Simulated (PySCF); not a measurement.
```xyz
12

C    -0.0702    1.5437   -0.0019
C    -0.0514    0.2103   -0.0125
C    -1.2424   -0.6378   -0.2855
C     1.2286   -0.5412    0.2634
O     1.2045   -1.8484    0.2355
H    -0.9712    2.0986   -0.2003
H     0.8146    2.1232    0.2043
H    -1.0226   -1.3049   -1.1188
H    -2.1244   -0.0434   -0.5047
H    -1.4306   -1.2759    0.5779
H     2.0230   -0.1465   -0.4243
H     1.6432   -0.1783    1.2409
```

Geometry: GFN2-xTB.

Theory: UKS B3LYP, pcH-1 on C H O, non-relativistic, mean-field spin-orbit, GIAO (PySCF 2.14.0, density-fitted response routines).

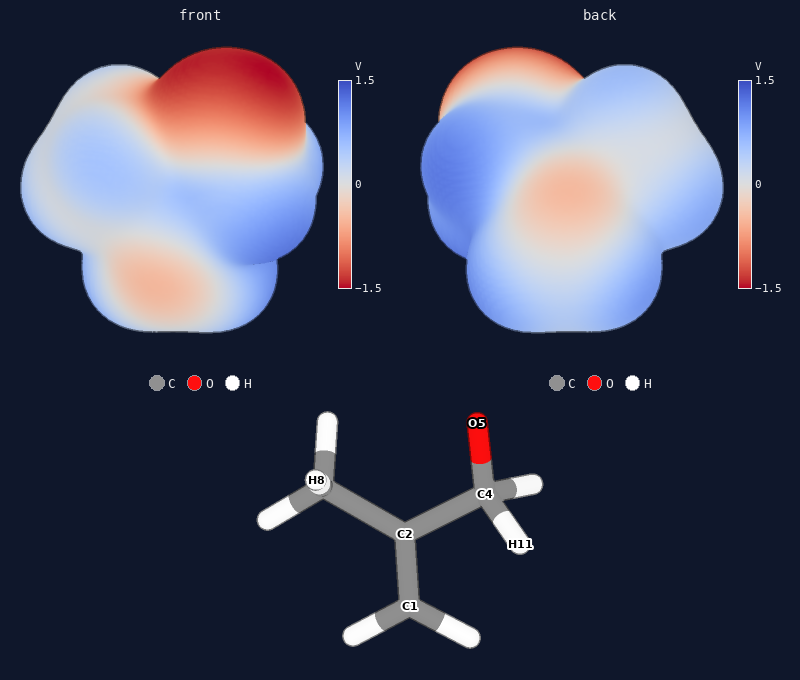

C₄H₇O (SMILES C=C(C)C[O]) (doublet). The electrostatic potential painted on the density surface at 0.002 e/bohr³, seen from the front and from behind; the colour scale runs from red (negative) to blue (positive). The bare structure is drawn below in the same view.

**Describe the electrostatic potential map.**

The most negative region (about −1.5 V) lies over O5, the most positive (about +1.2 V) over H11 and H12. O5 is a likely acceptor of a hydrogen bond.

Time and hardware: the PySCF run behind this (12 atoms in its input) took 79 s of wall time on one thread (processor not recorded).
